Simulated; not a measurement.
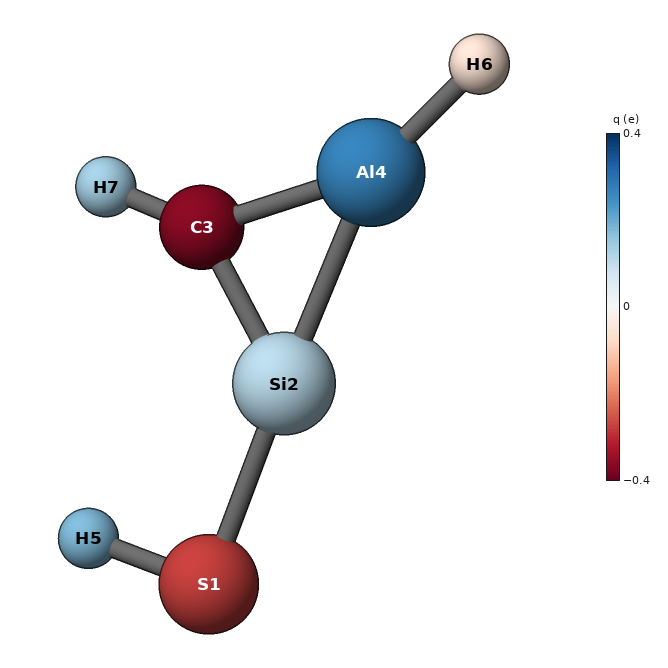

Atoms are coloured by their Mulliken charges. The computed structure is the end point of a PBE0-D4/def2-TZVP optimisation. No frequency run is at hand to confirm it as a minimum. Properties computed with RKS PBE0-D4/def2-TZVP.

> Which atom carries the highest charge (most positive or least negative)?

Al4 (0.27 e).

> And the lowest?

C3 (−0.36 e).

Give the Mulliken charges atom by atom.

```json
{"atom": "S1", "value (e)": "−0.27"}
{"atom": "Si2", "value (e)": "0.11"}
{"atom": "C3", "value (e)": "−0.36"}
{"atom": "Al4", "value (e)": "0.27"}
{"atom": "H5", "value (e)": "0.18"}
{"atom": "H6", "value (e)": "−0.06"}
{"atom": "H7", "value (e)": "0.14"}
```

Mulliken values depend strongly on the basis set and can even reverse the polarity of a bond.

Timing: the PBE0-D4/def2-TZVP run behind this (7 atoms in its input) took 34 s of wall time on 2 threads of Arm Neoverse V1. The host was shared, so the time is rough. The program was a development build.
